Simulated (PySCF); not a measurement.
NMR shielding calculation, with input and output: C9H9FO

- system: C9H9FO, SMILES CO[C@]1(F)Cc2ccccc21
- method: GIAO PBE0/pcSseg-1 NMR shielding, non-relativistic, gas phase (PySCF 2.14.0)

The geometry comes from this level: GFN2-xTB. Figures and captions count atoms from 1; the log counts them from 0 in places.

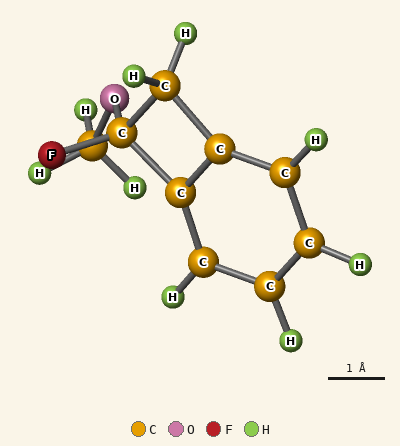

The structure (ball-and-stick view, seen at a tilt). Bond lengths as drawn: C–C 1.37 to 1.55 Å, C–F 1.40 Å, C–H 1.08 to 1.09 Å and C–O 1.37 to 1.42 Å.

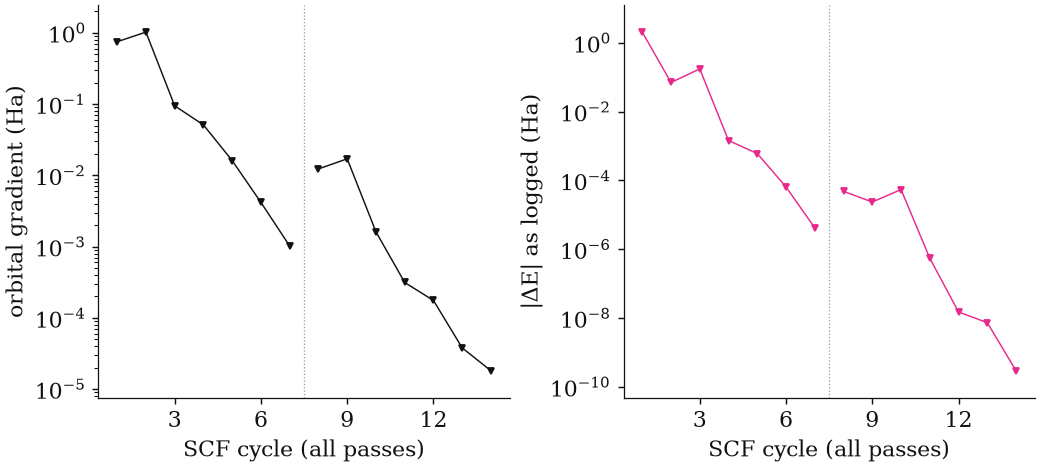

Convergence of the self-consistent field: orbital gradient and size of the energy change against the SCF cycle. The dotted line marks the change from a coarse to the final integration grid. The first 7 cycles use a coarse grid, the final grid takes over at cycle 8, and the field converges after 14 cycles in all.

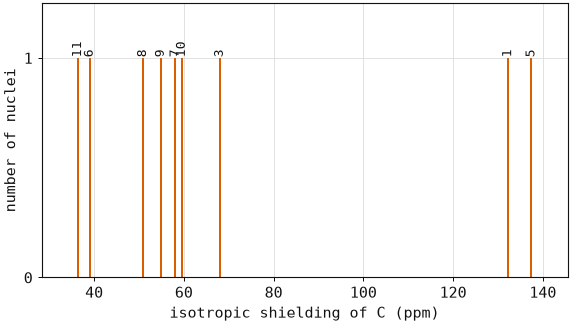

Isotropic shieldings of the carbon nuclei in this fixed geometry, labelled by atom number; shielding grows to the right, so chemical shift grows to the left. The least shielded is C11 (36.4 ppm), the most shielded C5 (137.4 ppm).

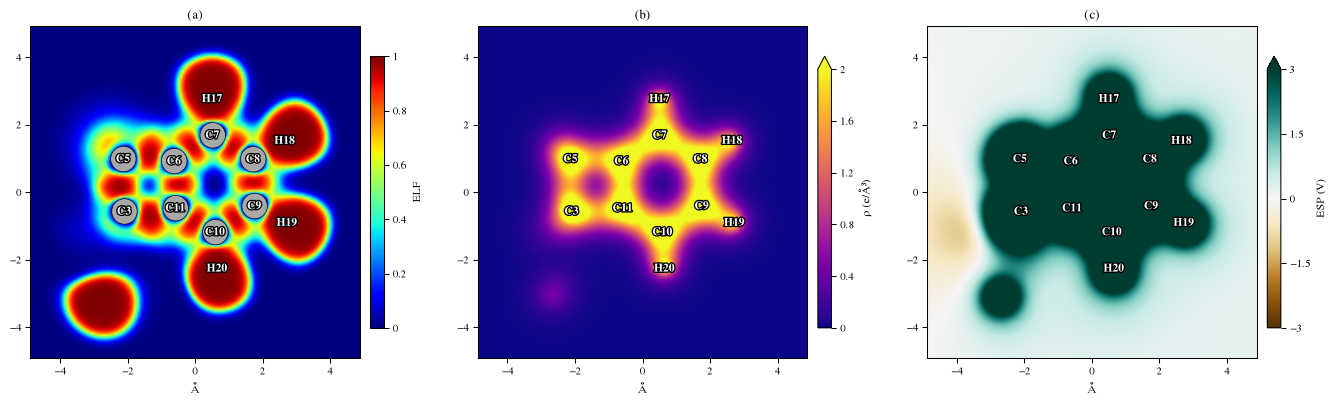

(a) electron localisation function; (b) electron density; (c) electrostatic potential on the plane of atoms C3, C11 and C10. Grey discs, where drawn, cover atomic cores. The section cuts through C and H sites. C–C (1.51 Å): ρ at the midpoint is about 1.7 e/Å³; the ELF peaks at about 0.95 between the atoms, as expected for localised, shared-pair bonding. C–C (1.55 Å): ρ at the midpoint is about 1.6 e/Å³; the ELF peaks at about 0.95 between the atoms (a covalent bond).

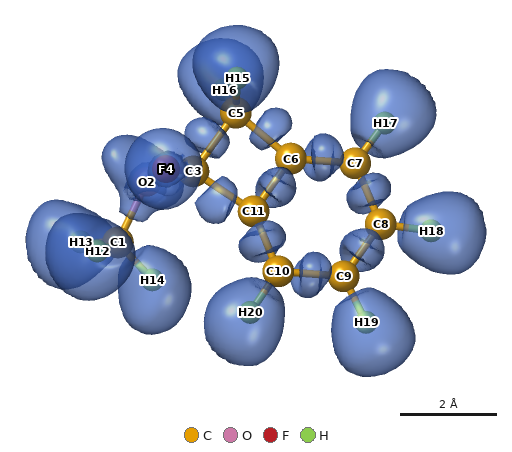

Isosurface of the electron localisation function at 0.75 (blue), seen face on. Only the valence region is drawn (cores and ρ < 0.01 e/Å³ removed).

The input and output of the run follow.

### The input
```
{"job": {"kind": "nmr", "xc": "PBE0", "basis": "pcSseg-1"}, "charge": 0, "multiplicity": 1}
C      2.732275     1.021368    -0.183168
O      2.239832    -0.293446    -0.386751
C      1.189003    -0.647495     0.415650
F      1.630574    -0.739578     1.735837
C      0.440845    -1.922779    -0.065243
C     -0.783741    -1.049341    -0.173541
C     -2.110071    -1.040580    -0.524247
C     -2.763748     0.184221    -0.383209
C     -2.116540     1.315092     0.089760
C     -0.767447     1.301467     0.446408
C     -0.131724     0.094492     0.290562
H      3.042328     1.165612     0.855097
H      3.591579     1.120301    -0.842218
H      1.974411     1.764760    -0.447860
H      0.392360    -2.704308     0.689714
H      0.830433    -2.322394    -0.998582
H     -2.630349    -1.914164    -0.885719
H     -3.809593     0.253390    -0.645963
H     -2.673533     2.235736     0.185152
H     -0.282041     2.188325     0.825286
```

The first line tells a small driver script what to run in PySCF; the rest is the geometry in Å.

Launch command:
```bash
OMP_NUM_THREADS=1 python <driver script> task.json out
```

### Output
```
coarse grid: 17528 points
cycle   1  E = -522.5626762730  dE =  2.044e+00  |g| = 7.482e-01  |ddm| = 4.532e+00
cycle   2  E = -522.4925217162  dE =  7.015e-02  |g| = 1.021e+00  |ddm| = 1.610e+00
cycle   3  E = -522.6667722307  dE = -1.743e-01  |g| = 9.439e-02  |ddm| = 9.035e-01
cycle   4  E = -522.6682145658  dE = -1.442e-03  |g| = 5.101e-02  |ddm| = 1.430e-01
cycle   5  E = -522.6688171279  dE = -6.026e-04  |g| = 1.610e-02  |ddm| = 6.279e-02
cycle   6  E = -522.6688817195  dE = -6.459e-05  |g| = 4.169e-03  |ddm| = 1.785e-02
cycle   7  E = -522.6688858848  dE = -4.165e-06  |g| = 1.020e-03  |ddm| = 4.587e-03
final grid: 172032 points
cycle   8  E = -522.7524897834  dE = -4.810e-05  |g| = 1.230e-02  |ddm| = 6.331e-02
cycle   9  E = -522.7524662896  dE =  2.349e-05  |g| = 1.705e-02  |ddm| = 2.517e-02
cycle  10  E = -522.7525204072  dE = -5.412e-05  |g| = 1.614e-03  |ddm| = 1.471e-02
cycle  11  E = -522.7525209560  dE = -5.487e-07  |g| = 3.142e-04  |ddm| = 1.683e-03
cycle  12  E = -522.7525209709  dE = -1.492e-08  |g| = 1.757e-04  |ddm| = 4.560e-04
cycle  13  E = -522.7525209782  dE = -7.316e-09  |g| = 3.797e-05  |ddm| = 2.032e-04
cycle  14  E = -522.7525209785  dE = -2.924e-10  |g| = 1.815e-05  |ddm| = 5.051e-05
converged SCF energy = -522.7525209785

GIAO shielding tensors (ppm)
atom      isotropic    diamagn.    paramagn.     s11        s22        s33       span
  0 C      132.212     246.135    -113.923    102.312    110.517    183.805     81.493
  1 O      249.627     396.203    -146.576    178.301    267.987    302.594    124.294
  2 C       67.982     244.524    -176.542     50.428     63.968     89.549     39.121
  3 F      308.935     476.077    -167.142    220.410    329.464    376.931    156.521
  4 C      137.422     251.046    -113.624    123.778    126.087    162.402     38.624
  5 C       38.982     263.319    -224.337    -77.272     16.103    178.116    255.387
  6 C       58.090     250.845    -192.755    -40.904     36.406    178.768    219.673
  7 C       50.841     253.459    -202.618    -59.563     33.764    178.321    237.884
  8 C       54.827     253.959    -199.132    -54.060     38.954    179.586    233.646
  9 C       59.501     251.100    -191.599    -35.544     37.246    176.801    212.345
 10 C       36.359     261.754    -225.394    -65.829     23.352    151.556    217.386
 11 H       27.623      29.263      -1.639     23.856     25.490     33.524      9.668
 12 H       27.943      27.965      -0.022     23.511     25.957     34.362     10.851
 13 H       27.992      31.383      -3.390     22.959     27.930     33.087     10.128
 14 H       27.914      29.018      -1.104     24.019     27.189     32.534      8.515
 15 H       28.069      29.509      -1.440     23.859     27.698     32.649      8.790
 16 H       24.125      30.997      -6.872     20.871     24.326     27.179      6.308
 17 H       23.991      28.988      -4.997     20.581     24.716     26.675      6.094
 18 H       24.123      29.924      -5.801     20.615     24.684     27.069      6.454
 19 H       24.086      32.608      -8.522     20.530     23.708     28.021      7.491
```

### Key numbers

| quantity | value |
| --- | --- |
| outcome | converged |
| total energy | −522.752521 hartree |
| HOMO | −7.26 eV |
| LUMO | −0.64 eV |
| dipole moment | 1.85 D |
| isotropic shielding, C | 36.4 to 137.4 ppm |
| isotropic shielding, O | 249.6 ppm |
| isotropic shielding, F | 308.9 ppm |
| isotropic shielding, H | 24.0 to 28.1 ppm |
| hardware | 1 CPU thread, shared host |
| wall time | 2.8 min |
| peak memory | 1.1 GiB |
